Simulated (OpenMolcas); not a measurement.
# SSB-D (no dispersion term)/def2-TZVPD (RICD fitting, fitting threshold 0.01) run of SiO2 (silicon dioxide molecule)

Aim: the vertical electron affinity of SiO2 (silicon dioxide molecule) at SSB-D (no dispersion term)/def2-TZVPD (RICD fitting, fitting threshold 0.01), from 2 runs. 

Program for the calculation: OpenMolcas 26.06.

## (1) The system as given

SiO2 has 3 atoms, charge 0, and is taken as a singlet. SMILES: `O=[Si]=O`. Geometry: relaxed at GFN2-xTB.

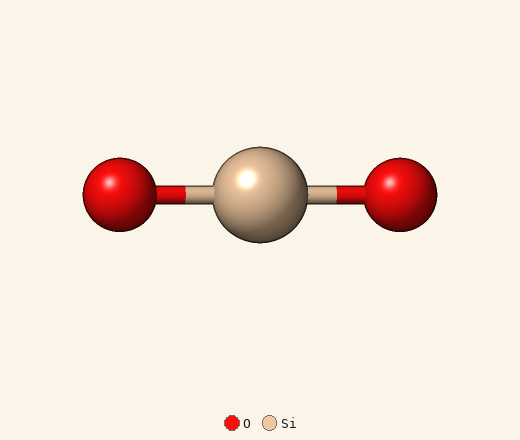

The structure, seen from a chosen angle (oxygen red, silicon light orange).

## (2) The energy at SSB-D (no dispersion term)/def2-TZVPD (RICD fitting, fitting threshold 0.01)

The input, job.input:

```
* O2Si Kohn-Sham DFT

&gateway
  baslib=$CurrDir
  coord
  3
  bohr
  O      1.30623539     2.30034471     0.97082790
  Si    -0.00137950     0.00083148    -0.00030236
  O     -1.30487479    -2.30119509    -0.97052554
  basis=def2-TZVPD
  group=NoSym
  ricd
  acd
  cdthreshold=0.01

&seward

&scf
  ksdft=SSBD
  prorbitals=0
```

The basis set def2-TZVPD is read from a file made from the Basis Set Exchange's data (not shown).

On the command line:

```bash
$ export MOLCAS_MEM=1860
$ pymolcas job.input > job.log
```

Output, shortened:

```text
--- Start Module: gateway ---
[...]
--- Stop Module: gateway /rc=_RC_ALL_IS_WELL_ ---
--- Start Module: seward ---
[...]
      Basis functions          123
--- Stop Module: seward /rc=_RC_ALL_IS_WELL_ ---
[...]
--- Start Module: scf ---
[...]
 ###    WARNING:  Find_Functional: Dispersion corrections are                ###
 ###    not implemented!                                                     ###
 ###############################################################################
[...]
       Convergence after  13 Iterations
[...]
::    Total KS-DFT energy                            -442.1509935240
[...]
      Total spin, S                                     0.0000000000
[...]
      Total electronic charge=   30.000000
      Total            charge=   -0.000000
[...]
      Dipole Moment (debye):
      Origin of the operator (angstrom)=   -0.0001    0.0001   -0.0000
                   X= -5.3495E-03               Y=  3.2305E-03               Z= -1.1852E-03           Total=  6.3606E-03
      Quadrupole Moment (debye*angstrom):
[...]
--- Stop Module: scf /rc=_RC_ALL_IS_WELL_ ---
[...]
```

It took 6.6 s on 1 thread of Arm Neoverse V1, shared host; peak memory 0.095 GiB.

## (3) The doublet anion at the same level

The input, job.inp:

```
* O2Si Kohn-Sham DFT
&GATEWAY
BASLIB=$CurrDir
COORD
3
bohr
O      1.30623539     2.30034471     0.97082790
Si    -0.00137950     0.00083148    -0.00030236
O     -1.30487479    -2.30119509    -0.97052554
BASIS=def2-TZVPD
GROUP=NoSym
RICD
ACD
CDTHRESHOLD=0.01
&SEWARD
&SCF
UHF
CHARGE=-1
SPIN=2
KSDFT=SSBD
PRORBITALS=0
```

The basis set def2-TZVPD is read from a file made from the Basis Set Exchange's data (not shown).

On the command line:

```bash
$ export MOLCAS_MEM=1860
$ pymolcas job.inp > job.log
```

Output, shortened:

```text
--- Start Module: gateway ---
[...]
--- Stop Module: gateway /rc=_RC_ALL_IS_WELL_ ---
--- Start Module: seward ---
[...]
      Basis functions          123
--- Stop Module: seward /rc=_RC_ALL_IS_WELL_ ---
[...]
--- Start Module: scf ---
[...]
 ###    WARNING:  Find_Functional: Dispersion corrections are                ###
 ###    not implemented!                                                     ###
 ###############################################################################
[...]
       Convergence after  17 Iterations
[...]
::    Total KS-DFT energy                            -442.2051699860
[...]
      Total spin, S                                     0.5048091360
[...]
      Total electronic charge=   31.000000
      Total            charge=   -1.000000
[...]
      Dipole Moment (debye):
      Origin of the operator (angstrom)=   -0.0001    0.0001   -0.0000
                   X=  1.5659E-03               Y= -1.4311E-03               Z=  2.3985E-04           Total=  2.1349E-03
      Center of Charge (angstrom)
[...]
--- Stop Module: scf /rc=_RC_ALL_IS_WELL_ ---
[...]
```

Run time: 11 s. Hardware: 1 thread of Arm Neoverse V1, shared host; peak memory 0.095 GiB.

## (4) Summary of results

At SSB-D (no dispersion term)/def2-TZVPD (RICD fitting, fitting threshold 0.01):

| quantity | value |
| --- | --- |
| singlet SiO2: total energy | -442.15099 Eh |
| singlet SiO2: dipole moment | 0.01 D |
| singlet SiO2: HOMO energy | -8.56 eV |
| singlet SiO2: LUMO energy | -4.33 eV |
| singlet SiO2: HOMO–LUMO gap | 4.23 eV |
| doublet anion: total energy | -442.20517 Eh |
| doublet anion: HOMO energy (highest over α and β) | 1.23 eV |
| doublet anion: LUMO energy (lowest over α and β) | 2.16 eV |
| doublet anion: ⟨S²⟩ | 0.760 |
| vertical electron affinity (to the doublet anion) | 1.474 eV |

**Reading.** At fixed nuclei the extra electron is bound by 1.47 eV (142 kJ/mol). Mulliken charges (singlet SiO2) run from -0.36 on O1 to +0.72 on Si2; in a basis this large or diffuse they mean little. Mulliken charges (doublet anion) run from -0.43 on Si2 to -0.28 on O3; in a basis this large or diffuse they mean little. The HOMO (doublet anion) lies at positive energy, 1.23 eV; only total energies tell whether the electron is bound.
